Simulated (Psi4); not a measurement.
Run report: SnH$_{2}$OF, single-point calculation

The run: single-point calculation of SnH$_{2}$OF, multiplicity 2, SMILES [OH][SnH][F]. Method and program: PBE0/def2-TZVPP, UKS, core potentials def2 (Psi4 1.11).

The geometry comes from this level: PBE0-D4/def2-TZVP.

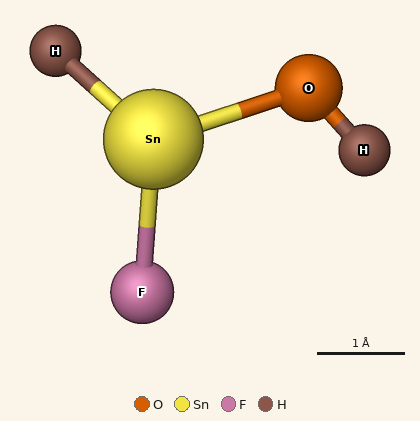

*The structure (ball-and-stick view, seen on its broad side). Sticks mark near contacts.*

**The input (fh2osn.py)**
```python
import psi4

psi4.set_memory(1600000000)
psi4.set_num_threads(1)
psi4.set_output_file('psi4.out', False)

mol = psi4.geometry("""
0 2
O     -0.684100    -1.180600     0.020800
Sn     0.295400     0.403600     0.636100
F     -0.050500     1.682400    -0.773100
H     -1.495200    -0.969000    -0.450900
H      1.984200    -0.010100     0.525500
units angstrom
symmetry c1
""")

psi4.set_options({
    'basis': 'def2-TZVPP',
    'reference': 'uks',
    'scf_type': 'df',
    'level_shift': 0.5,
})

e_tot, wfn = psi4.energy("pbe0", return_wfn=True)
print(f'total energy {e_tot:.8f} hartree = {e_tot * 27.211386:.5f} eV')
```

Launched with:
```bash
python fh2osn.py
```

**Log**
```
Psi4 1.11 release

   => Loading Basis Set <=

    Name: DEF2-TZVPP
    Role: ORBITAL
    Keyword: BASIS

    !!!  WARNING: ECP capability is in beta. Please check occupations closely.  !!!

         ---------------------------------------------------------
                                   SCF
                              UKS Reference
                        1 Threads,   1525 MiB Core
         ---------------------------------------------------------

  ==> Geometry <==

    Molecular point group: c1
    Full point group: C1

    Geometry (in Angstrom), charge = 0, multiplicity = 2:

       Center              X                  Y                   Z               Mass
    ------------   -----------------  -----------------  -----------------  -----------------
         O           -0.837119038934    -1.566073415128    -0.374264310271    15.994914619570
         SN           0.142380961066     0.018126584872     0.241035689729   119.902201630000
         F           -0.203519038934     1.296926584872    -1.168164310271    18.998403162730
         H           -1.648219038934    -1.354473415128    -0.845964310271     1.007825032230
         H            1.831180961066    -0.395573415128     0.130435689729     1.007825032230

  Running in c1 symmetry.

  Rotational constants: A =      0.35771  B =      0.19820  C =      0.13263 [cm^-1]
  Rotational constants: A =  10723.85222  B =   5941.73909  C =   3976.01434 [MHz]
  Nuclear repulsion =  134.684409566784183

  Charge       = 0
  Multiplicity = 2
  Electrons    = 41
  Nalpha       = 21
  Nbeta        = 20

  ==> Algorithm <==

  SCF Algorithm Type is DF.
  DIIS enabled.
  MOM disabled.
  Fractional occupation disabled.
  Guess Type is SAD.
  Energy threshold   = 1.00e-06
  Density threshold  = 1.00e-06
  Integral threshold = 1.00e-12

  ==> Primary Basis <==

  Basis Set: DEF2-TZVPP
    Blend: DEF2-TZVPP
    Number of shells: 50
    Number of basis functions: 140
    Number of Cartesian functions: 161
    Spherical Harmonics?: true
    Max angular momentum: 3

  Core potential: DEF2-TZVPP
    Number of shells: 4
    Number of ECP primitives: 18
    Number of ECP core electrons: 28
    Max angular momentum: 3

  ==> DFT Potential <==

   => LibXC <=

    Version 7.1.2

   => Composite Functional: PBE0 <=

    PBE0 Hyb-GGA Exchange-Correlation Functional

    Deriv               =              1
    GGA                 =           TRUE
    Meta                =          FALSE

    Exchange Hybrid     =           TRUE
    MP2 Hybrid          =          FALSE

   => Exchange Functionals <=

    0.7500   Perdew, Burke & Ernzerhof

   => Exact (HF) Exchange <=

    0.2500               HF

   => Correlation Functionals <=

    1.0000   Perdew, Burke & Ernzerhof

   => LibXC Density Thresholds  <==

    XC_HYB_GGA_XC_PBEH:  1.00E-15

   => Molecular Quadrature <=

    Radial Scheme          =       TREUTLER
    Pruning Scheme         =           NONE
    Nuclear Scheme         =       TREUTLER

    Blocking Scheme        =         OCTREE
    BS radius alpha        =              1
    Pruning alpha          =              1
    Radial Points          =             75
    Spherical Points       =            302
    Total Points           =         109557
    Total Blocks           =            878
    Max Points             =            256
    Max Functions          =            138
    Weights Tolerance      =       1.00E-15

   => Loading Basis Set <=

    Name: (DEF2-TZVPP AUX)
    Role: JKFIT
    Keyword: DF_BASIS_SCF

  ==> Integral Setup <==

  DFHelper Memory: AOs need 0.064 GiB; user supplied 0.795 GiB.
  SCF_SUBTYPE=INCORE selected. In-core MEM_DF algorithm will be used.
  Using in-core AOs.

  ==> MemDFJK: Density-Fitted J/K Matrices <==

    J tasked:                   Yes
    K tasked:                   Yes
    wK tasked:                   No
    Memory [MiB]:               813
    Algorithm:                 Core
    Schwarz Cutoff:           1E-12
    Mask sparsity (%):       2.2347
    Fitting Condition:        1E-10

   => Auxiliary Basis Set <=

  Basis Set: (DEF2-TZVPP AUX)
    Blend: DEF2-UNIVERSAL-JKFIT
    Number of shells: 108
    Number of basis functions: 408
    Number of Cartesian functions: 535
    Spherical Harmonics?: true
    Max angular momentum: 5

  Cached 100.0% of DFT collocation blocks in 0.323 [GiB].

  Minimum eigenvalue in the overlap matrix is 2.4353145668E-03.
  Reciprocal condition number of the overlap matrix is 4.5371221015E-04.
    Using symmetric orthogonalization.

  ==> Pre-Iterations <==

  SCF Guess: Superposition of Atomic Densities via on-the-fly atomic UHF (no occupation information).

 WARNING: Atomic UHF is not converging! Try casting from a smaller basis or call Rob at CCMST.
   -------------------------
    Irrep   Nso     Nmo
   -------------------------
     A        140     140
   -------------------------
    Total     140     140
   -------------------------

  ==> Iterations <==

                           Total Energy        Delta E     RMS |[F,P]|

   @DF-UKS iter SAD:  -388.72823810407067   -3.88728e+02   0.00000e+00
   @DF-UKS iter   1:  -390.12492796866206   -1.39669e+00   7.23200e-03 DIIS/ADIIS
   @DF-UKS iter   2:  -388.91377677841484    1.21115e+00   1.34254e-02 DIIS/ADIIS/SHIFT
   @DF-UKS iter   3:  -390.18026740118751   -1.26649e+00   5.61011e-03 DIIS/ADIIS
   @DF-UKS iter   4:  -390.48615916302919   -3.05892e-01   9.38552e-04 DIIS/ADIIS
   @DF-UKS iter   5:  -390.49533583805413   -9.17668e-03   3.04253e-04 DIIS/ADIIS
   @DF-UKS iter   6:  -390.49590466408330   -5.68826e-04   2.09890e-04 DIIS/ADIIS
   @DF-UKS iter   7:  -390.49623000110381   -3.25337e-04   7.16020e-05 DIIS
   @DF-UKS iter   8:  -390.49629510131876   -6.51002e-05   2.35566e-05 DIIS
   @DF-UKS iter   9:  -390.49630499701112   -9.89569e-06   8.48222e-06 DIIS
   @DF-UKS iter  10:  -390.49630611222824   -1.11522e-06   1.56113e-06 DIIS
   @DF-UKS iter  11:  -390.49630615754603   -4.53178e-08   7.00590e-07 DIIS
  Energy and wave function converged.

  ==> Post-Iterations <==

   Electrons on quadrature grid:
      Nalpha   =   21.0000014130 ; deviation = 1.413e-06
      Nbeta    =   20.0000023790 ; deviation = 2.379e-06
      Ntotal   =   41.0000037920 ; deviation = 3.792e-06

   @Spin Contamination Metric:   5.313639902E-03
   @S^2 Expected:                7.500000000E-01
   @S^2 Observed:                7.553136399E-01
   @S   Expected:                5.000000000E-01
   @S   Observed:                5.000000000E-01

    Orbital Energies [Eh]
    ---------------------

    Alpha Occupied:

       1A    -24.718457     2A    -19.212458     3A     -5.174299
       4A     -3.508953     5A     -3.506594     6A     -3.504231
       7A     -1.170560     8A     -1.091283     9A     -1.072791
      10A     -1.070520    11A     -1.069247    12A     -1.057217
      13A     -0.991770    14A     -0.554254    15A     -0.475815
      16A     -0.416405    17A     -0.405298    18A     -0.395970
      19A     -0.370952    20A     -0.344683    21A     -0.256261

    Alpha Virtual:

      22A     -0.022719    23A     -0.013772    24A      0.033278
      25A      0.078205    26A      0.089162    27A      0.123370
      28A      0.143419    29A      0.185053    30A      0.195885
      31A      0.214026    32A      0.246221    33A      0.291231
      34A      0.308615    35A      0.360452    36A      0.423408
      37A      0.505718    38A      0.515405    39A      0.542368
      40A      0.596152    41A      0.608401    42A      0.625760
      43A      0.627701    44A      0.665421    45A      0.677499
      46A      0.694579    47A      0.729360    48A      0.766497
      49A      0.778744    50A      0.803109    51A      0.845424
      52A      0.854888    53A      0.925570    54A      0.942193
      55A      0.987016    56A      1.019827    57A      1.027741
      58A      1.037010    59A      1.071238    60A      1.093462
      61A      1.137825    62A      1.145424    63A      1.254451
      64A      1.262799    65A      1.494813    66A      1.742942
      67A      1.804471    68A      1.815317    69A      1.889817
      70A      2.006490    71A      2.012210    72A      2.026685
      73A      2.151948    74A      2.171810    75A      2.217859
      76A      2.306633    77A      2.340764    78A      2.364349
      79A      2.387566    80A      2.451309    81A      2.455883
      82A      2.486751    83A      2.605960    84A      2.620105
      85A      2.648748    86A      2.798678    87A      3.071425
      88A      3.204507    89A      3.222124    90A      3.250949
      91A      3.254119    92A      3.294383    93A      3.313724
      94A      3.316294    95A      3.339111    96A      3.364907
      97A      3.521446    98A      3.611512    99A      3.658131
     100A      3.771412   101A      3.778742   102A      3.820201
     103A      3.877478   104A      4.009161   105A      4.080037
     106A      4.091920   107A      4.226170   108A      4.450817
     109A      4.861332   110A      5.176468   111A      5.189147
     112A      5.430135   113A      5.457828   114A      6.405451
     115A      6.446741   116A      6.470305   117A      6.593389
     118A      6.648692   119A      6.766027   120A      6.922295
     121A      6.927353   122A      6.930169   123A      6.930718
     124A      6.937392   125A      6.946102   126A      6.954311
     127A      7.140960   128A      7.347629   129A      8.341069
     130A      8.351784   131A      8.480865   132A      8.498162
     133A      8.732685   134A     36.343874   135A     36.904447
     136A     36.979337   137A     37.087299   138A     43.623185
     139A     56.952564   140A    113.623078

    Beta Occupied:

       1A    -24.716095     2A    -19.208453     3A     -5.172038
       4A     -3.505796     5A     -3.504531     6A     -3.503567
       7A     -1.165502     8A     -1.086708     9A     -1.068155
      10A     -1.067029    11A     -1.066797    12A     -1.052912
      13A     -0.983376    14A     -0.541114    15A     -0.467010
      16A     -0.406035    17A     -0.397122    18A     -0.381346
      19A     -0.350024    20A     -0.336054

    Beta Virtual:

      21A     -0.142421    22A     -0.008730    23A     -0.002454
      24A      0.057473    25A      0.087290    26A      0.099675
      27A      0.135620    28A      0.152857    29A      0.203636
      30A      0.214765    31A      0.227260    32A      0.256026
      33A      0.300376    34A      0.323490    35A      0.376261
      36A      0.427965    37A      0.511403    38A      0.521080
      39A      0.548693    40A      0.604484    41A      0.622867
      42A      0.632412    43A      0.637152    44A      0.673300
      45A      0.694893    46A      0.699986    47A      0.739204
      48A      0.777904    49A      0.792730    50A      0.808934
      51A      0.852019    52A      0.865769    53A      0.943159
      54A      0.959410    55A      1.001043    56A      1.033424
      57A      1.049383    58A      1.053249    59A      1.086868
      60A      1.106127    61A      1.145901    62A      1.158393
      63A      1.258241    64A      1.267381    65A      1.511666
      66A      1.748481    67A      1.810289    68A      1.820022
      69A      1.892939    70A      2.008571    71A      2.016676
      72A      2.031684    73A      2.155932    74A      2.175984
      75A      2.225001    76A      2.313235    77A      2.349404
      78A      2.372380    79A      2.392832    80A      2.456921
      81A      2.465689    82A      2.494774    83A      2.617196
      84A      2.640167    85A      2.657249    86A      2.806103
      87A      3.077365    88A      3.230693    89A      3.240568
      90A      3.256524    91A      3.265585    92A      3.299760
      93A      3.318648    94A      3.327626    95A      3.350625
      96A      3.380159    97A      3.536474    98A      3.613710
      99A      3.673294   100A      3.776915   101A      3.808298
     102A      3.850064   103A      3.899968   104A      4.010843
     105A      4.081936   106A      4.098897   107A      4.228640
     108A      4.479956   109A      4.862846   110A      5.185349
     111A      5.198004   112A      5.436104   113A      5.463946
     114A      6.414358   115A      6.458352   116A      6.479612
     117A      6.600031   118A      6.651929   119A      6.774362
     120A      6.925633   121A      6.930347   122A      6.932679
     123A      6.932999   124A      6.941679   125A      6.949228
     126A      6.958290   127A      7.145048   128A      7.350657
     129A      8.344818   130A      8.355599   131A      8.488363
     132A      8.502728   133A      8.739210   134A     36.344673
     135A     36.908692   136A     36.981566   137A     37.088081
     138A     43.626751   139A     56.954682   140A    113.623496

    Final Occupation by Irrep:
              A
    DOCC [    20 ]
    SOCC [     1 ]
    NA   [    21 ]
    NB   [    20 ]

  @DF-UKS Final Energy:  -390.49630615754603

   => Energetics <=

    Nuclear Repulsion Energy =            134.6844095667841827
    One-Electron Energy =                -889.7628985525448115
    Two-Electron Energy =                 393.2930973794689180
    DFT Exchange-Correlation Energy =     -28.7109145512543620
    Empirical Dispersion Energy =           0.0000000000000000
    VV10 Nonlocal Energy =                  0.0000000000000000
    Total Energy =                       -390.4963061575460301

  UHF NO Occupations:
  HONO-2 :   19  A 1.9993957
  HONO-1 :   20  A 1.9982056
  HONO-0 :   21  A 1.0000000
  LUNO+0 :   22  A 0.0017944
  LUNO+1 :   23  A 0.0006043
  LUNO+2 :   24  A 0.0001080
  LUNO+3 :   25  A 0.0000523

Computation Completed

Properties will be evaluated at   0.000000,   0.000000,   0.000000 [a0]

Properties computed using the SCF density matrix

 Multipole Moments:

 ------------------------------------------------------------------------------------
     Multipole            Electronic (a.u.)      Nuclear  (a.u.)        Total (a.u.)
 ------------------------------------------------------------------------------------

 L = 1.  Multiply by 2.5417464519 to convert [e a0] to [Debye]
 Dipole X            :          9.8632879           -9.8516725            0.0116153
 Dipole Y            :          4.1048484           -4.1715894           -0.0667409
 Dipole Z            :         17.6114583          -16.8569933            0.7544649
 Magnitude           :                                                    0.7575002

 ------------------------------------------------------------------------------------

	total time  =          6 seconds =       0.10 minutes
```

**Standard output**
```
total energy -390.49630616 hartree = -10625.94572 eV
```

**Results in brief**

```tsv
quantity	value
outcome	converged
total energy	−390.496306 hartree
basis functions	140
⟨S²⟩	0.755
dipole moment	1.93 D
hardware	1 thread of Intel Xeon (Granite Rapids), 16 GiB of memory available, shared host
wall time	7.5 s
peak memory	0.6 GiB
```
